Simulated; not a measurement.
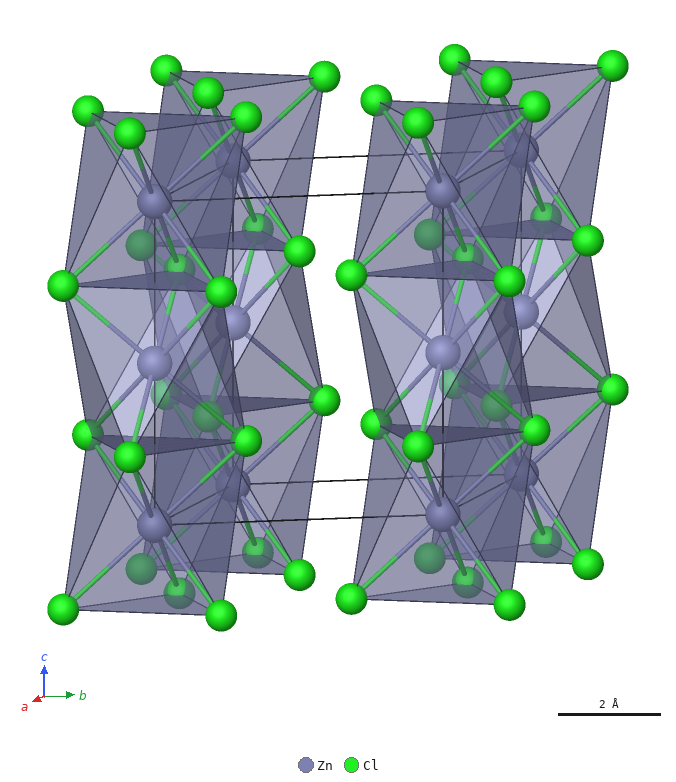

*The structure as given in the input (polyhedral view of the cell of the calculation, seen slightly off an axis; polyhedra are completed across the faces of the cell).*

**Single-point calculation of ZnCl$_{3}$**

ZnCl$_{3}$ (P6₃/mcm, 8 atoms in the cell), computed with DFT, PBE, plane waves, PAW, no spin polarisation.

The structure was made by swapping elements on the sites of another compound; it need not be a known phase.

### Input
```yaml
crystal:
  lattice:
    - [5.8668705452, 0.0, 0.0]
    - [-2.9334352726, 5.0808589329, 0.0]
    - [0.0, 0.0, 6.4331600173]
  atoms:
    - { symbol: Zn, position: [0.0, 0.0, 0.0] }
    - { symbol: Zn, position: [0.0, 0.0, 0.5] }
    - { symbol: Cl, position: [0.3171989578, 0.0, 0.25] }
    - { symbol: Cl, position: [0.3171989578, 0.3171989578, 0.75] }
    - { symbol: Cl, position: [0.0, 0.3171989578, 0.25] }
    - { symbol: Cl, position: [0.6828010422, 0.0, 0.75] }
    - { symbol: Cl, position: [0.6828010422, 0.6828010422, 0.25] }
    - { symbol: Cl, position: [0.0, 0.6828010422, 0.75] }
basis:
  ecutwfc: 420
kpoints:
  mp_grid: { grid: [6, 6, 6] }
hamiltonian:
  xc: pbe
scf:
  occupations: { method: gaussian, width: 0.1 }
  initial_density: { chi_scale: 0.0 }
  n_extra_bands: 16
output:
  forces: true
  eigenvalues: true
  stress: true
```

Launch command:
```bash
dft run input.yaml --threads 1 --pin off --max-ram 2560MiB --backend cpu --events-out ev --progress --plain --runs-dir out
```

### The program's output
```
scf.n_extra_bands = 16 over 33 filled bands (N_el = 66.0): the run solves 49 bands
Engine: dft, x86_64-unknown-linux-gnu
Pseudopotentials: kind: paw
Pseudopotential: Zn, paw, valence charge 12, recommended cutoff 420 eV (normal), Zn.paw
Pseudopotential: Cl, paw, valence charge 7, recommended cutoff 420 eV (normal), Cl.paw
Functional definition: PBE
  parameter kappa = 0.804
  parameter beta = 0.06672455060314922
  exchange = pbe_x(kappa = kappa, mu = beta*pi^2/3)
  correlation = pbe_c(beta = beta)
Crystal: 8 atoms, lattice volume = 191.764 Å³
Basis set: ecut = 420 eV, 3753 PW (Γ), exchange–correlation on 80×80×90 points (8 copies of the dense FFT grid, shifted against one another)
Bands: 49, of which v1, the nominal top of the filled ones, is band 33 counted from 1 (32 counted from 0)
Symmetry: 24 space group operations
Space group: P63/mcm (ITA 193), of the structure as read, at distance tolerance 5.8e-5 Å
k-points: 28 of 216
Non-local potential: Zn, projectors of the file, l = 0: 2, l = 1: 2, l = 2: 3, l = 3: 1
Non-local potential: Cl, projectors of the file, l = 0: 2, l = 1: 2, l = 2: 2
PAW form: soft (Blöchl's): semilocal exchange-correlation on the pseudo side does not see the compensation charge
PAW one-centre angular grid: Zn, 590 points (default); XC on 64 Gauss nodes
PAW one-centre angular grid: Cl, 110 points (default); XC on 64 Gauss nodes
Initial density: superposition of atomic densities (chi_scale 0, normalization cell)
Initial wavefunctions: pseudopotential atomic-orbital guess
Functional: x = pbe(κ = 0.804, μ = 0.2195149727645171), c = pbe(β = 0.06672455060314922)
SCF iter   1: F=—  HF=-13120.660531 eV  |F-HF|=—  |Δ(HF+E_count)|=         —  Δρ=3.64e-2  dr2=5.11e0  ethr=3.10e-3  ⟨swp⟩=7.9  Hψ=6279  notcnv=0  defer=129
preconditioner: auto → LDOS  [metal: Δε(μ)=0.004 eV  Ē_g=13.068 eV  σ=0.100 eV  W_gap=0.03  n_scr=28 (ndim 8)  ℏωp=21.8 eV  f_vac=0.050  D(μ)=11.78/eV (n_scr^D=120)  β→1.0]
SCF iter   2: F=—  HF=-13119.926322 eV  |F-HF|=—  |Δ(HF+E_count)|=   7.34e-1  Δρ=3.83e-2  dr2=1.53e0  ethr=3.10e-3  ⟨swp⟩=3.0  Hψ=3043  notcnv=0  defer=233
SCF iter   3: F=—  HF=-13119.491729 eV  |F-HF|=—  |Δ(HF+E_count)|=   4.35e-1  Δρ=8.87e-3  dr2=3.04e-1  ethr=2.32e-3  ⟨swp⟩=2.0  Hψ=2560  notcnv=0  defer=241
SCF iter   4: F=—  HF=-13119.514059 eV  |F-HF|=—  |Δ(HF+E_count)|=   2.23e-2  Δρ=1.31e-2  dr2=2.75e-1  ethr=4.61e-4  ⟨swp⟩=2.0  Hψ=2094  notcnv=0  defer=241
SCF iter   5: F=—  HF=-13119.460558 eV  |F-HF|=—  |Δ(HF+E_count)|=   5.35e-2  Δρ=6.86e-3  dr2=6.66e-2  ethr=4.17e-4  ⟨swp⟩=1.8  Hψ=1575  notcnv=0  defer=241
SCF iter   6: F=—  HF=-13119.445068 eV  |F-HF|=—  |Δ(HF+E_count)|=   1.55e-2  Δρ=1.39e-3  dr2=2.20e-3  ethr=1.01e-4  ⟨swp⟩=2.0  Hψ=2046  notcnv=0  defer=238
SCF iter   7: F=—  HF=-13119.444592 eV  |F-HF|=—  |Δ(HF+E_count)|=   4.75e-4  Δρ=9.69e-5  dr2=8.92e-6  ethr=3.33e-6  ⟨swp⟩=2.0  Hψ=1766  notcnv=0  defer=238
SCF iter   8: F=—  HF=-13119.444654 eV  |F-HF|=—  |Δ(HF+E_count)|=   6.15e-5  Δρ=1.87e-5  dr2=5.42e-7  ethr=1.35e-8  ⟨swp⟩=2.0  Hψ=2057  notcnv=0  defer=238
SCF iter   9: F=-13119.444654 eV  HF=-13119.444654 eV  |F-HF|=7.15e-9  |Δ(HF+E_count)|=   1.81e-7  Δρ=2.89e-6  dr2=1.06e-8  ethr=1.52e-10  ⟨swp⟩=12.3  Hψ=7634  notcnv=0
SCF 1 converged in 9 iterations: F = -13119.444654 eV  dr2 = 1.06e-8
  greatest PAW one-centre occupation: 0.986 electrons in one spin orbital (limit 2), on the Zn atom at site 1 (counted from 0), in its partial waves of l = 2
SCF converged after 9 iterations
Free energy (F): -13119.444654 eV
Harris-Foulkes:  -13119.444654 eV  (|F-HF|=7.15e-9)
Internal energy: -13119.380461 eV  (E = F + TS)
E sigma→0 (E₀):  -13119.412558 eV
Entropy (-TS):   -0.064193 eV (-8.024 meV/atom)
Fermi energy:    1.814243 eV
--- Per-component energies (eV) ---
  E_band       = -194.917414
  E_kinetic    = 1219.546214
  E_local      = -6203.645866  (includes V_loc(G=0)·N_el)
  E_nonlocal   = 1407.969888
  E_hartree    = 2497.328388
  E_xc         = -909.248075
  E_vxc        = -825.755501  (∫ρ·V_xc dr)
  E_paw        = -7618.466977  (= ΣΔE_a)
  E_vpaw       = -787.684319  (= ΣTr[D̂ρ^β])
  E_aug_tail   = -0.000193  (compensation charges beyond the density's cutoff)
  E_ewald      = -3512.863841
  E_smearing   = -0.064193  (= −TS)
  E_closure    = -0.000000  (closes the sum)
  Σ components = -13119.444654   (vs F -13119.444654, Δ=0.00e0)
--- Forces (eV/Å), atoms counted from 1 ---
  atom   1  Zn     0.00000000     0.00000000     0.00000000
  atom   2  Zn     0.00000000     0.00000000     0.00000000
  atom   3  Cl     0.00080659     0.00000000    -0.00000000
  atom   4  Cl     0.00040329     0.00069852    -0.00000000
  atom   5  Cl    -0.00040329     0.00069852     0.00000000
  atom   6  Cl    -0.00080659    -0.00000000     0.00000000
  atom   7  Cl    -0.00040329    -0.00069852     0.00000000
  atom   8  Cl     0.00040329    -0.00069852    -0.00000000
  max |Σ_I F_I| component: 6.83e-18 eV/Å
--- Stress (GPa, compression-positive) ---
       -0.024621      -0.000000       0.000000
       -0.000000      -0.024621      -0.000000
        0.000000      -0.000000      -0.005297
  P = ⅓ Tr σ = -0.0182 GPa (-0.182 kbar)
--- Band table (eV; the first three rows and the last of 28) ---
  k-point 0: bands = ["-12.4208", "-11.8668", "-11.2880", "-11.2880", "-11.2597", "-11.2597", "-3.6836", "-3.3924", "-3.3924", "-3.3860", "-3.3860", "-3.1076", "-3.0758", "-3.0758", "-3.0244", "-3.0244", "-2.2321", "-1.8787", "-1.2829", "-0.4443", "-0.4443", "-0.0535", "-0.0535", "0.2380", "0.2380", "0.2652", "0.8108", "0.8533", "1.2312", "1.2312", "1.9423", "1.9423", "2.0570", "2.0570", "6.2301", "6.4598", "10.2316", "10.9504", "10.9504", "11.0734", "11.0734", "11.4964", "11.6829", "12.6900", "12.7916", "12.7916", "12.8559", "13.2825", "13.2825"]
  k-point 1: bands = ["-12.3873", "-11.9082", "-11.2859", "-11.2859", "-11.2614", "-11.2614", "-3.6356", "-3.3781", "-3.3781", "-3.3687", "-3.3687", "-3.0979", "-3.0913", "-3.0913", "-3.0429", "-3.0429", "-2.2284", "-1.8877", "-1.2169", "-0.4881", "-0.4881", "-0.2807", "-0.2807", "0.2982", "0.5328", "0.5328", "0.6024", "0.7701", "1.2695", "1.2695", "1.9503", "1.9503", "2.0522", "2.0522", "6.3978", "6.7046", "10.2039", "10.6545", "10.6545", "10.6562", "10.6562", "11.1339", "11.6588", "12.4457", "13.2483", "13.2559", "13.2559", "13.4412", "13.4548"]
  k-point 2: bands = ["-12.2936", "-12.0178", "-11.2805", "-11.2805", "-11.2663", "-11.2663", "-3.5016", "-3.3413", "-3.3413", "-3.3280", "-3.3280", "-3.1530", "-3.1261", "-3.1261", "-3.0904", "-3.0904", "-2.1488", "-1.9242", "-1.0004", "-0.5655", "-0.5655", "-0.4963", "-0.4963", "0.0257", "0.3906", "0.6624", "0.9179", "0.9179", "1.3017", "1.3017", "1.9752", "1.9752", "2.0369", "2.0369", "6.8276", "7.1633", "10.0899", "10.1196", "10.1196", "10.1755", "10.1755", "10.3111", "12.1052", "12.4238", "12.8324", "13.2044", "13.6407", "13.7620", "13.8266"]
  k-point 27: bands = ["-11.8634", "-11.8634", "-11.4558", "-11.4558", "-11.4558", "-11.4558", "-3.3461", "-3.3461", "-3.3461", "-3.3461", "-3.2738", "-3.2738", "-3.1252", "-3.1252", "-3.1252", "-3.1252", "-2.0492", "-2.0492", "-0.4160", "-0.4160", "-0.4160", "-0.4160", "-0.0935", "-0.0935", "0.7700", "0.7700", "0.7700", "0.7700", "1.4735", "1.4735", "1.4735", "1.4735", "1.7350", "1.7350", "6.8840", "6.8840", "9.9643", "9.9643", "9.9643", "9.9643", "10.6937", "10.6937", "12.3540", "12.3540", "12.3540", "12.3540", "13.4678", "13.4678", "13.4678"]
```

### Results in brief

| quantity | value |
| --- | --- |
| outcome | converged |
| space group (tolerance 0.01 Å) | P6₃/mcm (193) |
| electrons treated | 66 |
| free energy | −13119.4447 eV |
| Fermi energy | 1.814 eV |
| gap on the k-point mesh | none (metallic) |
| pressure | −0.02 GPa |
| largest force (length of the vector) | 0.001 eV/Å |
| hardware | 1 thread of AMD EPYC (Zen 3), 192 GiB of memory available, shared host |
| wall time | 22 s |
| peak memory | 0.52 GiB |

Settings chosen away from the usual ones: scf.initial_density.chi_scale set to 0.0; scf.n_extra_bands set to 16.
